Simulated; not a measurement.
# SrLiBr3 (built on the sites of a database entry of BaLiF3): a soft mode frozen in

Wanted: the energy along a soft mode of SrLiBr3 (built on the sites of a database entry of BaLiF3) and the structure at the end.

Method: DFT LDA, scalar-relativistic, plane waves, norm-conserving pseudopotentials.

The structure was built from a prototype and need not be the compound's stable phase.

**1. Set-up**

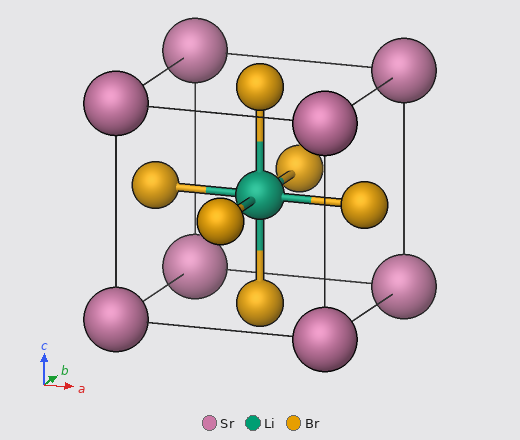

The starting structure, seen slightly off an axis (strontium pink, lithium teal, bromine orange). Some periodic images of atoms are drawn too.

**2. Phonons on a q mesh**

The cell comes from relaxations at this level that are not shown. Stability and thermal properties need the whole zone. Linear response on a 2×2×2 q mesh gives force constants as far as a supercell of that size would, and the tensors from the zone-centre run are typed in so that the long-range dipole term is interpolated apart.

input.yaml reads:

```yaml
crystal:
  lattice:
    - [4.9372379283, 0.0, 0.0]
    - [0.0, 4.9372379283, 0.0]
    - [0.0, 0.0, 4.9372379283]
  atoms:
    - { symbol: Sr, position: [0.0, 0.0, 0.0] }
    - { symbol: Li, position: [0.5, 0.5, 0.5] }
    - { symbol: Br, position: [0.0, 0.5, 0.5] }
    - { symbol: Br, position: [0.5, 0.5, 0.0] }
    - { symbol: Br, position: [0.5, 0.0, 0.5] }
kpoints:
  mp_grid: { grid: [4, 4, 4] }
hamiltonian:
  xc: lda
  pseudopotentials: { kind: nc }
scf:
  occupations: { method: fixed }
output:
  eigenvalues: true
phonons:
  method: dfpt
  qmesh: [2, 2, 2]
  temperatures: { t_max: 1000, t_step: 50 }
  qpath:
    path:
      - [[0.0, 0.0, 0.0], [0.0, 0.5, 0.0], [0.5, 0.5, 0.0], [0.0, 0.0, 0.0], [0.5, 0.5, 0.5], [0.0, 0.5, 0.0]]
      - [[0.5, 0.5, 0.5], [0.5, 0.5, 0.0]]
    npoints: 10
  non_analytic_term:
    high_frequency_dielectric_tensor: [[4.1627, 0.0, 0.0], [0.0, 4.1627, 0.0], [0.0, 0.0, 4.1627]]
    born_effective_charges:
      - { species: Sr, tensor: [[2.9488, 0.0, 0.0], [0.0, 2.9488, 0.0], [0.0, 0.0, 2.9488]] }
      - { species: Li, tensor: [[1.13, 0.0, 0.0], [0.0, 1.13, 0.0], [0.0, 0.0, 1.13]] }
      - { species: Br, tensor: [[-1.2182, 0.0, 0.0], [0.0, -1.4303, 0.0], [0.0, 0.0, -1.4303]] }
      - { species: Br, tensor: [[-1.4303, 0.0, 0.0], [0.0, -1.4303, 0.0], [0.0, 0.0, -1.2182]] }
      - { species: Br, tensor: [[-1.4303, 0.0, 0.0], [0.0, -1.2182, 0.0], [0.0, 0.0, -1.4303]] }
    source: "zone-centre run at this cell"
```

Launch:

```console
dft run input.yaml --threads 8 --pin off --max-ram 14336MiB --backend cpu --events-out ev --progress --plain --runs-dir out
```

The program printed:

```text
Engine: dft, x86_64-unknown-linux-gnu
Pseudopotentials: kind: nc
Pseudopotential: Sr, nc, valence charge 10, recommended cutoff 925.187132 eV (normal), Sr.nc.paw (PseudoDojo's, or run here from an input of PseudoDojo's: the run reads no file of this project's for it)
Pseudopotential: Li, nc, valence charge 3, recommended cutoff 1006.821291 eV (normal), Li.nc.paw (PseudoDojo's, or run here from an input of PseudoDojo's: the run reads no file of this project's for it)
Pseudopotential: Br, nc, valence charge 7, recommended cutoff 598.650497 eV (normal), Br.nc.paw (PseudoDojo's, or run here from an input of PseudoDojo's: the run reads no file of this project's for it)
Functional definition: SPW92
  exchange = slater_x
  correlation = pw_c
Crystal: 5 atoms, lattice volume = 120.352 Å³
Basis set: ecut = 1006.821291 eV, 8733 PW (Γ), exchange–correlation on 108×108×108 points (8 copies of the dense FFT grid, shifted against one another)
Bands: 22, of which v1, the nominal top of the filled ones, is band 17 counted from 1 (16 counted from 0)
Symmetry: 48 space group operations
k-points: 10 of 64
Non-local potential: Sr, projectors of the file, l = 0: 2, l = 1: 2, l = 2: 2
Non-local potential: Li, projectors of the file, l = 0: 2, l = 1: 2
Non-local potential: Br, projectors of the file, l = 0: 2, l = 1: 2, l = 2: 2
Initial density: superposition of atomic densities (chi_scale 0.1, normalization cell, long waves kept (reshape's long-wave potential 0.00 eV rms))
Initial wavefunctions: pseudopotential atomic-orbital guess
Functional: x = slater, c = lda
SCF iter   1: F=—  HF=-2424.343760 eV  |F-HF|=—  |Δ(HF+E_count)|=         —  Δρ=3.19e-2  dr2=2.03e0  ethr=3.10e-3  ⟨swp⟩=6.1  Hψ=1079  notcnv=0  defer=25
preconditioner: auto → Resta (q_TF=auto, 2.210 Å⁻¹)  ε∞=4.7  [insulator: Δε(μ)=1.912 eV  Ē_g=8.667 eV  n_scr=26 (ndim 8)  ℏωp=16.6 eV  f_vac=0.000  ε∞_Penn≈4.7]
SCF iter   2: F=—  HF=-2423.618799 eV  |F-HF|=—  |Δ(HF+E_count)|=   7.25e-1  Δρ=1.50e-2  dr2=4.96e-1  ethr=3.10e-3  ⟨swp⟩=3.9  Hψ=516  notcnv=0  defer=16
SCF iter   3: F=—  HF=-2423.379161 eV  |F-HF|=—  |Δ(HF+E_count)|=   2.40e-1  Δρ=3.52e-3  dr2=2.02e-2  ethr=1.46e-3  ⟨swp⟩=3.9  Hψ=463  notcnv=0  defer=25
SCF iter   4: F=—  HF=-2423.373768 eV  |F-HF|=—  |Δ(HF+E_count)|=   5.39e-3  Δρ=7.82e-4  dr2=7.68e-4  ethr=5.94e-5  ⟨swp⟩=3.4  Hψ=419  notcnv=0  defer=27
SCF iter   5: F=—  HF=-2423.373767 eV  |F-HF|=—  |Δ(HF+E_count)|=   1.25e-6  Δρ=1.18e-4  dr2=1.91e-5  ethr=2.26e-6  ⟨swp⟩=2.3  Hψ=413  notcnv=0  defer=28
SCF iter   6: F=—  HF=-2423.373766 eV  |F-HF|=—  |Δ(HF+E_count)|=   1.38e-7  Δρ=2.97e-5  dr2=8.36e-7  ethr=5.61e-8  ⟨swp⟩=2.5  Hψ=364  notcnv=0  defer=27
SCF iter   7: F=—  HF=-2423.373875 eV  |F-HF|=—  |Δ(HF+E_count)|=   1.08e-4  Δρ=7.54e-6  dr2=5.39e-8  ethr=2.46e-9  ⟨swp⟩=2.1  Hψ=383  notcnv=0  defer=25
SCF iter   8: F=—  HF=-2423.373875 eV  |F-HF|=—  |Δ(HF+E_count)|=   1.62e-8  Δρ=7.29e-7  dr2=8.22e-10  ethr=1.58e-10  ⟨swp⟩=2.7  Hψ=382  notcnv=0  defer=25
SCF iter   9: F=—  HF=-2423.373875 eV  |F-HF|=—  |Δ(HF+E_count)|=  1.41e-11  Δρ=1.04e-7  dr2=3.66e-11  ethr=2.42e-12  ⟨swp⟩=2.4  Hψ=382  notcnv=0  defer=25
SCF iter  10: F=-2423.373875 eV  HF=-2423.373875 eV  |F-HF|=1.36e-12  |Δ(HF+E_count)|=  9.09e-12  Δρ=3.41e-8  dr2=9.65e-13  ethr=1.00e-12  ⟨swp⟩=16.4  Hψ=1812  notcnv=0
SCF 1 converged in 10 iterations: F = -2423.373875 eV  dr2 = 9.65e-13
NSCF: frozen V_eff on 10 k-points
NSCF: frozen V_eff on 27 k-points
DFPT response loops at q = (0, 0, 0) (fractional): preconditioner auto → none (the input reference at scf.mixing.eps_inf says where Resta's filter doesn't serve); β = 0.50; Broyden in place of MSR1
NSCF: frozen V_eff on 54 k-points
DFPT response loops at q = (0, 0, -0.5) (fractional): preconditioner auto → Resta (q_TF=auto, 2.210 Å⁻¹)  ε∞=4.7 (no band partly filled); β = 1.00, the filter's whole step (`scf.mixing.beta` (0.50) is not read by the response loops at its default; to damp them type it under 1.00, their step now; it binds the ground state too); Broyden in place of MSR1
NSCF: frozen V_eff on 54 k-points
DFPT response loops at q = (0, -0.5, -0.5) (fractional): mixed as the last ones told, above
NSCF: frozen V_eff on 54 k-points
DFPT response loops at q = (-0.5, -0.5, -0.5) (fractional): mixed as the last ones told, above
SCF converged after 10 iterations
Free energy (F): -2423.373875 eV
Harris-Foulkes:  -2423.373875 eV  (|F-HF|=1.36e-12)
Internal energy: -2423.373875 eV  (E = F + TS)
E sigma→0 (E₀):  -2423.373875 eV
Fermi energy:    4.958752 eV
--- Per-component energies (eV) ---
  E_band       = -204.050510
  E_kinetic    = 749.889122
  E_local      = -1230.295958  (includes V_loc(G=0)·N_el)
  E_nonlocal   = 207.380848
  E_hartree    = 299.099833
  E_xc         = -695.919431
  E_vxc        = -529.224171  (∫ρ·V_xc dr)
  E_ewald      = -1753.528289
  E_smearing   = -0.000000  (= −TS)
  E_closure    = 0.000000  (closes the sum)
  Σ components = -2423.373875   (vs F -2423.373875, Δ=0.00e0)
--- Band table (eV; the first three rows and the last of 10) ---
  k-point 0: bands = [... 13 lower, 3.7603, 4.6848, 4.6848, 4.6848, 7.6421, 8.3017, 8.3017, 9.2727, ... 1 higher]
  k-point 1: bands = [... 13 lower, 3.4849, 3.9047, 4.4547, 4.4547, 8.6905, 8.8423, 9.2228, 9.4316, ... 1 higher]
  k-point 2: bands = [... 13 lower, 3.1598, 3.1598, 4.2688, 4.2688, 9.5314, 9.6239, 10.2341, 10.2524, ... 1 higher]
  k-point 9: bands = [... 13 lower, 4.7518, 4.9588, 4.9588, 4.9588, 8.3306, 9.4614, 9.4614, 9.4614, ... 1 higher]
--- Phonons (Γ-DFPT): 4 representative perturbations + reference (Σ response iterations 12) ---
  ASR residual: 7.859e-5 → 0.000e0 eV/Å²; symmetrization residual: 1.593e-7 eV/Å²
  ASR residual per site (eV/Å²): 7.86e-5 1.46e-5 6.40e-6 6.40e-6 6.40e-6
  Γ frequencies (cm⁻¹): -58.40 -58.40 -58.40 0.00 0.00 0.00 29.72 29.72 29.72 121.02 121.02 121.02 346.62 346.62 346.62
--- Phonons (arbitrary-q DFPT): 4 irreducible q on the 2×2×2 mesh ---
  q = [0.0000, 0.0000, 0.0000] (star 1, of the zone-centre solve; hermiticity 4.93e-8, symmetrization 7.18e-15): -58.40 -58.40 -58.40 0.00 0.00 0.00 29.72 29.72 29.72 121.02 121.02 121.02 346.62 346.62 346.62
  q = [0.0000, 0.0000, -0.5000] (star 3, 9 solved perturbations in 216 linear systems a pass and spin channel, the states on 27 of 64 k-point pairs; hermiticity 1.65e-7, symmetrization 1.56e-13, the responses' own estimated error 2.4e-5 eV/Å²): -47.98 -47.98 18.61 18.61 50.81 65.17 65.17 94.28 95.56 117.28 117.28 160.73 348.54 348.54 365.97
  q = [0.0000, -0.5000, -0.5000] (star 3, 9 solved perturbations in 216 linear systems a pass and spin channel, the states on 27 of 64 k-point pairs; hermiticity 1.22e-7, symmetrization 9.89e-14, the responses' own estimated error 2.8e-5 eV/Å²): -82.03 -39.05 -39.05 -34.63 63.75 63.75 84.72 84.72 113.09 116.20 131.51 173.97 350.66 372.27 372.27
  q = [-0.5000, -0.5000, -0.5000] (star 1, 4 solved perturbations in 81 linear systems a pass and spin channel, the states on 27 of 64 k-point pairs; hermiticity 5.24e-8, symmetrization 4.03e-13, the responses' own estimated error 2.8e-5 eV/Å²): -84.89 -84.89 -84.89 -46.19 -46.19 -46.19 111.46 111.46 111.46 129.48 129.48 187.75 380.04 380.04 380.04
  sum rule: each row above includes the acoustic sum rule's correction from the zone centre's row sums; it moved no ω² by more than (0.76 cm⁻¹)²
  mesh force constants: q→R imaginary residual 5.92e-18; ASR residual 7.859e-5 → 0.000e0 eV/Å²; symmetrization residual 7.994e-15 eV/Å²
  interpolated dispersion: 63 rows × 15 modes
  density of states and harmonic sums: on the 14×14×14 q-mesh, interpolated from the force constants of a 2×2×2 supercell (with the dipole–dipole term of supplied tensors)
  largest difference from the sums on the solved wave vectors: F 1.10e-2 eV, S 1.26e-5 and C_V 9.17e-7 eV/K
  zero-point energy: 0.114681 eV/cell   skipped modes (ω ≤ 0): 451, of them read as no rigid motion or as one in doubt: 448 (3.750e0 modes/cell left out, lowest -84.89 cm⁻¹)   left out of the sums: 2.50e-1 of the cell's modes: C_V's classical limit lies that fraction below 3 k_B per atom; for a crystal, a wire or a layer, F and S can be off by more, and a phonons.interpolated_qmesh denser along its periods is the remedy for the sampling
```

Wall time 52 s (8 threads of Intel Xeon Platinum 8488C (Sapphire Rapids), shared host); peak memory 1.4 GiB; 6.2 min of CPU time.

The column dr2 measures how far the density is from self-consistency, as an energy; F and HF (Harris–Foulkes) agree once it is small.

A gap read on the k-mesh alone can miss the band edges.

This step gave:

| Property | Result |
| --- | --- |
| gap on the k-mesh | 2.683 eV |
| volume per atom | 24.07 Å³ |
| sum-rule residual before enforcement | 7.86e-5 eV/Å² |
| lowest frequency on the path | -84.89 cm⁻¹ |
| point group | m-3m |
| highest frequency on the path or at a solved wavevector | 380.0 cm⁻¹ |
| highest optical mode at the zone centre (no LO-TO term) | 346.6 cm⁻¹ |
| lowest optical zone-centre mode | -58.4 cm⁻¹ |
| lowest mode on the q mesh (acoustic modes at Γ apart) | -84.89 cm⁻¹ |

Frequencies (cm⁻¹) solved at each irreducible wavevector; negative means imaginary. Frequencies by wavevector, by row:

```
q in reciprocal lattice units  star  mode 1  mode 2  mode 3  mode 4  mode 13  mode 14  mode 15
                        0 0 0     1   -58.4   -58.4   -58.4       0    346.6    346.6    346.6
                     0 0 -0.5     3     -48     -48    18.6    18.6    348.5    348.5      366
                  0 -0.5 -0.5     3     -82     -39     -39   -34.6    350.7    372.3    372.3
               -0.5 -0.5 -0.5     1   -84.9   -84.9   -84.9   -46.2      380      380      380
```

Interpolated from a 2×2×2 q mesh, with the LO-TO term (at Γ the limit along the path; where Γ stands inside the path, tables give the limit on arrival). The phonon branches at the labelled points (cm⁻¹):

```
    point  branch 1  branch 2  branch 3  branch 4  branch 12  branch 13  branch 14  branch 15
        Γ       -58       -58         0         0        133        347        347        376
        X       -48       -48        19        19        161        348        348        366
        M       -82       -39       -39       -35        174        351        372        372
        Γ       -58       -58         0         0        133        347        347        376
        R       -85       -85       -85       -46        188        380        380        380
        X       -48       -48        19        19        161        348        348        366
jump to R       -85       -85       -85       -46        188        380        380        380
        M       -82       -39       -39       -35        174        351        372        372
```

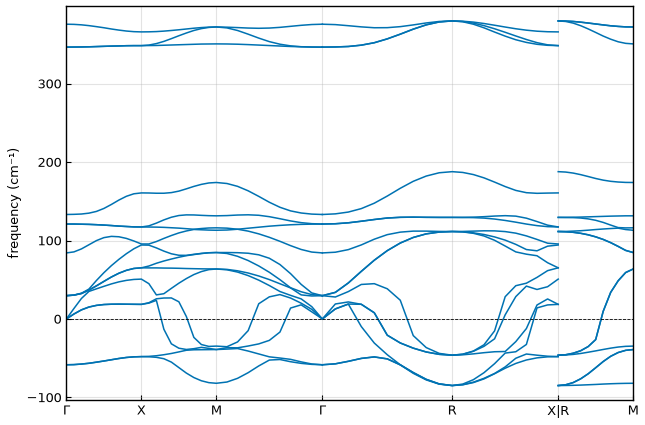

Phonon branches along the path.

Symmetry leaves 4 wavevectors to solve. The lowest mode among them, the acoustic zeros apart, lies at q = (-0.5, -0.5, -0.5) and is imaginary, 84.9i cm⁻¹, so the energy falls along it.

**3. The mode frozen in, largest atomic shift 0 Å**

The mode followed lies at q = (0, -0.5, -0.5) with frequency 82.0i cm⁻¹, one of the unstable modes though not the softest. At small amplitude the distorted cell has space group no. 127 by a symmetry search on the positions. The undistorted cell that holds it gives the zero of energy on the same k mesh.

System of this step: SrLiBr3 (built on the sites of a database entry of BaLiF3). The structure is cubic, space group Pm-3m (No. 221). Conventional cell: a = 4.937 Å, b = 4.937 Å, c = 4.937 Å, α = 90.00°, β = 90.00°, γ = 90.00°. Nearest to Sr lie 12 Br at 3.49 Å. Li has 6 Br at 2.47 Å nearest. Nearest to Br lie 2 Li at 2.47 Å and 4 Sr at 3.49 Å. Nearest to Br lie 2 Li at 2.47 Å and 4 Sr at 3.49 Å. Farther neighbours and most contacts between anions are not listed.

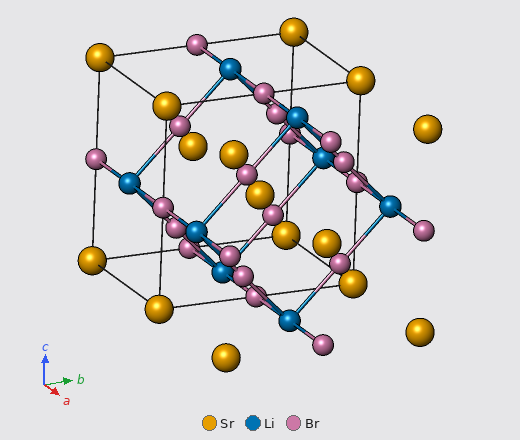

The cell of this step (strontium orange, lithium blue, bromine pink). 2×1×1 cells are drawn. Some periodic images of atoms are drawn too.

input.yaml reads:

```yaml
crystal:
  lattice:
    - [-4.9372379283, 0.0, 0.0]
    - [0.0, -4.9372379283, -4.9372379283]
    - [0.0, -4.9372379283, 4.9372379283]
  atoms:
    - { symbol: Sr, position: [0.0, 0.5, 0.5] }
    - { symbol: Sr, position: [0.0, 0.0, 0.0] }
    - { symbol: Li, position: [0.5, 0.0, 0.5] }
    - { symbol: Li, position: [0.5, 0.5, 0.0] }
    - { symbol: Br, position: [0.0, 0.0, 0.5] }
    - { symbol: Br, position: [0.0, 0.5, 0.0] }
    - { symbol: Br, position: [0.5, 0.25, 0.25] }
    - { symbol: Br, position: [0.5, 0.75, 0.75] }
    - { symbol: Br, position: [0.5, 0.25, 0.75] }
    - { symbol: Br, position: [0.5, 0.75, 0.25] }
kpoints:
  mp_grid: { grid: [4, 4, 4] }
hamiltonian:
  xc: lda
  pseudopotentials: { kind: nc }
scf:
  occupations: { method: gaussian, width: 0.02 }
output:
  forces: true
  stress: true
  eigenvalues: true
```

The program printed:

```text
[...]
Crystal: 10 atoms, lattice volume = 240.703 Å³
Basis set: ecut = 1006.821291 eV, 17457 PW (Γ)
Bands: 44, of which v1, the nominal top of the filled ones, is band 34 counted from 1 (33 counted from 0)
Symmetry: 32 space group operations
[...]
k-points: 18 of 64
[...]
k-point 0: bands = [... 30 lower, 4.6845, 4.6845, 4.7155, 4.8606, 7.6421, 8.3019, 8.3019, 9.2729, ... 4 higher]
  k-point 1: bands = [... 30 lower, 4.3834, 4.5271, 4.6749, 4.7607, 8.2137, 8.6506, 8.6817, 9.4869, ... 4 higher]
  k-point 2: bands = [... 30 lower, 4.0892, 4.0892, 4.6958, 4.6958, 9.0862, 9.0862, 9.4999, 9.4999, ... 4 higher]
  k-point 17: bands = [... 30 lower, 4.7154, 4.7154, 4.8605, 4.8605, 9.7555, 9.7555, 10.0585, 10.0585, ... 4 higher]
[key lines of the parts left out:]
SCF converged after 7 iterations
Free energy (F): -4846.748804 eV
Fermi energy:    6.300398 eV
P = ⅓ Tr σ = -0.0039 GPa (-0.039 kbar)
```

It took 3.7 s on 8 threads; peak memory 2 GiB; 28 s of CPU time.

Numbers from this step:

| Item | Value |
| --- | --- |
| pressure | -0.003854 GPa |
| gap on the k-mesh | 2.684 eV |
| energy from the undistorted cell | 0 meV/atom |

At this level the gap is 2.68 eV on the k-mesh of the self-consistent run, which can miss the band edges.

**4. The mode frozen in, largest atomic shift 0.6 Å**

The atoms are moved along the unstable eigenvector, the largest shift by 0.6 Å, with the cell fixed.

input.yaml, the sections that differ from step 3:

```yaml
crystal:
  lattice:
    - [-4.9372379283, 0.0, 0.0]
    - [0.0, -4.9372379283, -4.9372379283]
    - [0.0, -4.9372379283, 4.9372379283]
  atoms:
    - { symbol: Sr, position: [0.0, 0.5, 0.5] }
    - { symbol: Sr, position: [0.0, 0.0, 0.0] }
    - { symbol: Li, position: [0.5, 0.0, 0.5] }
    - { symbol: Li, position: [0.5, 0.5, 0.0] }
    - { symbol: Br, position: [0.0, 0.0, 0.5] }
    - { symbol: Br, position: [0.0, 0.5, 0.0] }
    - { symbol: Br, position: [0.5, 0.3107627188, 0.3107627188] }
    - { symbol: Br, position: [0.5, 0.6892372812, 0.6892372812] }
    - { symbol: Br, position: [0.5, 0.1892372812, 0.8107627188] }
    - { symbol: Br, position: [0.5, 0.8107627188, 0.1892372812] }
# kpoints, hamiltonian, scf, output: as in step 3
```

The program printed:

```text
[...]
Crystal: 10 atoms, lattice volume = 240.703 Å³
Basis set: ecut = 1006.821291 eV, 17457 PW (Γ)
Bands: 44, of which v1, the nominal top of the filled ones, is band 34 counted from 1 (33 counted from 0)
Symmetry: 16 space group operations
[...]
k-points: 18 of 64
[...]
k-point 0: bands = [... 30 lower, 4.2231, 4.3460, 4.6191, 4.6191, 7.8766, 8.4230, 9.3627, 9.3627, ... 4 higher]
  k-point 1: bands = [... 30 lower, 4.0741, 4.1961, 4.1971, 4.5470, 8.3926, 8.7493, 9.5367, 9.5706, ... 4 higher]
  k-point 2: bands = [... 30 lower, 3.9092, 3.9092, 4.3440, 4.3440, 9.1694, 9.1694, 9.5593, 9.5593, ... 4 higher]
  k-point 17: bands = [... 30 lower, 4.3499, 4.3499, 4.4693, 4.4693, 9.8474, 9.8474, 10.0593, 10.0593, ... 4 higher]
[key lines of the parts left out:]
SCF converged after 8 iterations
Free energy (F): -4847.528113 eV
Fermi energy:    6.260647 eV
P = ⅓ Tr σ = 0.6580 GPa (6.580 kbar)
```

The job ended after 4.1 s (8 threads; peak memory 2 GiB; 31 s of CPU time).

This step gave:

| Property | Result |
| --- | --- |
| pressure | 0.6580 GPa |
| gap on the k-mesh | 3.232 eV |
| energy from the undistorted cell | -77.93 meV/atom |

The energy, extrapolated to zero smearing, is -77.93 meV/atom against the undistorted cell.

The run ends at a pressure of 0.66 GPa, with forces up to 0.22 eV/Å.

**5. Energy along the mode, all amplitudes (two of the runs are shown above)**

An imaginary frequency means negative curvature, so the energy should fall and then rise again as anharmonic terms take over.

Numbers from this step:

| Property | Result |
| --- | --- |
| depth at the lowest point sampled | 77.93 meV/atom |
| largest atomic shift at that point | 0.6 Å |

Table of energy from the parent by largest atomic shift:

```
largest atomic shift (Å)  energy from the parent (meV/atom)
                   0.000                                  0
                   0.040                              -0.63
                   0.080                              -2.50
                   0.140                              -7.49
                   0.220                              -17.6
                   0.320                              -34.2
                   0.450                              -57.5
                   0.600                              -77.9
```

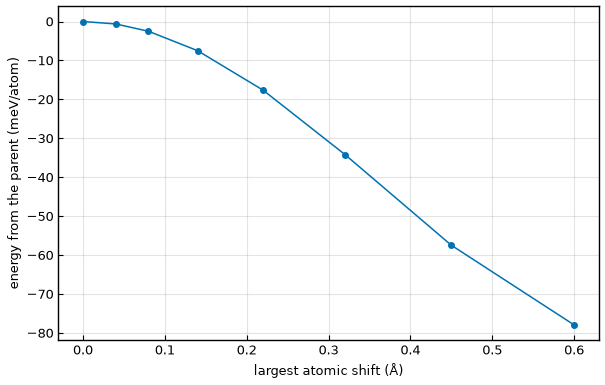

Energy from the parent, plotted against largest atomic shift.

Displacement at unit largest shift by atom:

```
atom  x (Å)  y (Å)  z (Å)  size
 Sr1   0.00   0.00   0.00  0.00
 Sr2   0.00   0.00   0.00  0.00
 Li3   0.00   0.00   0.00  0.00
 Li4   0.00   0.00   0.00  0.00
 Br5   0.00   0.00   0.00  0.00
 Br6   0.00   0.00   0.00  0.00
 Br7   0.00  -1.00   0.00  1.00
 Br8   0.00   1.00   0.00  1.00
 Br9   0.00   0.00   1.00  1.00
Br10   0.00   0.00  -1.00  1.00
```

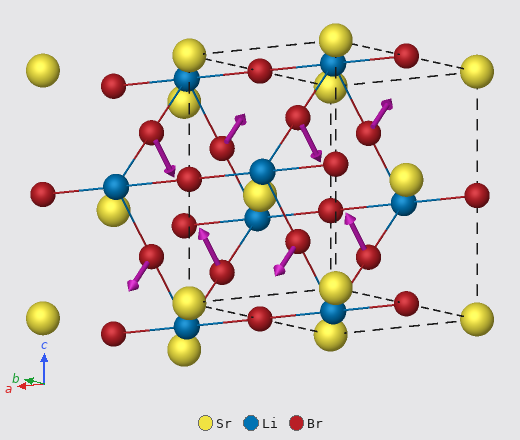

Displacement at unit largest shift as arrows, the longest 1 Å. 2×1×1 cells are drawn. Some periodic images of atoms are drawn too.

The lowest of the steps tried is the last one, at 0.6 Å, 77.9 meV/atom below the parent; the bottom of the well need not coincide with a step.

(Part 1 of 2 ends here.)

[Logs are printed without paths, hosts, clocks, repeated set-up lines and the standing remarks that a program may print on its own settings, such as how far it seeks lower states.]

[Hosts, paths, dates, database ids (printed as entryN), source tags and the programs' standing remarks are cut or masked in the printed files.]
